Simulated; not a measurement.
# AlN between doped GaN leads: predicting the conductance at another density

Set-up. Plane waves with PAW datasets, LDA. The stack is GaN 24 / AlN 4 planes of GaN (wurtzite 0001) and AlN (wurtzite 0001). Added electrons are compensated by a uniform background, densities are means over the cell, and G is the conductance at 300 K on a typed mesh. The net has a side of 3.13 Å , chosen from lattice constants near PBE's, with joins as laid. The error is the largest of the program's estimates from energy step, mesh, the leads' potential steps and neutrality.

The runs shown:

| electrons (cm⁻³) | G (S/m²) | error (%) | lead step (meV) | G over the bare lead's |
| --- | --- | --- | --- | --- |
| 2e20 | 3.42e12 | 55 | 76 | 0.15 |
| 2e21 | 4.27e13 | 4 | 15 | 0.42 |

Task: A third run has 1e21 electrons a cm³. Take G ∝ nᵏ through the two rows and predict its conductance.

Working: The power is ln(4.27e13 / 3.42e12) / ln(2e21 / 2e20) = 2.53 / 2.30 = 1.10 (unrounded values). Then G = 3.42e12 × (1e21 / 2e20)^1.10 = 2.00e13 S/m².

Check: The run gave 2.35e13 S/m², with an error estimate of 10 %. The prediction is 0.85 times that, too low by 15 %. With errors of this size the agreement may be partly chance.

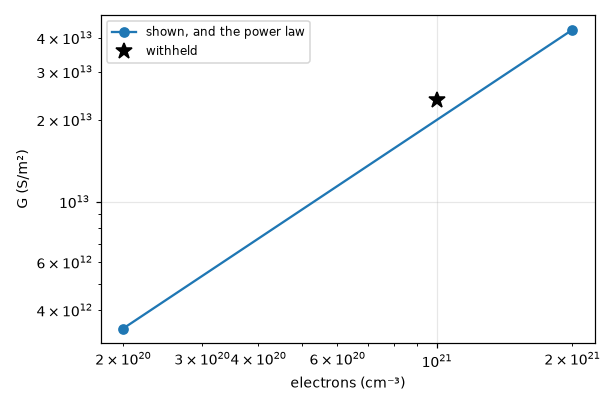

Power law and withheld run.

**Limits.** The background also charges the layer, so its barrier shifts with the density. Light carriers are counted roughly on such meshes. No spin-orbit coupling or scattering. The rows shown are chosen by tests on error estimates (under 100 to 120 %), lead steps (under 150 meV, though the program warns over 25), intact interfaces and, for fits, a steady trend in the rows shown; the data set holds 51 series of this kind, and not all pass.

Measured cost of this study's runs, whether or not they are used above (LDA, cutoff 420 eV), all on 4 threads of Arm Neoverse V2, shared host:

| run | formula | atoms | charge | k-mesh | wall time |
| --- | --- | --- | --- | --- | --- |
| cell relaxation | AlN | 4 | 0 | 8×8×6 | 2.4 s |
| SCF and bands | AlN | 4 | 0 | 12×12×6 | 1.7 s |
| cell relaxation | GaN | 4 | 0 | 8×8×4 | 4.6 s |
| SCF and bands | GaN | 4 | 0 | 12×12×6 | 2.8 s |
| SCF and transmission | AlGa6N7 | 28 | -0.6081 | 18×18×3 | 27 min |
| SCF and transmission | AlGa6N7 | 28 | -0.30405 | 18×18×3 | 28 min |
| SCF and transmission | AlGa6N7 | 28 | -0.06081 | 18×18×3 | 37 min |
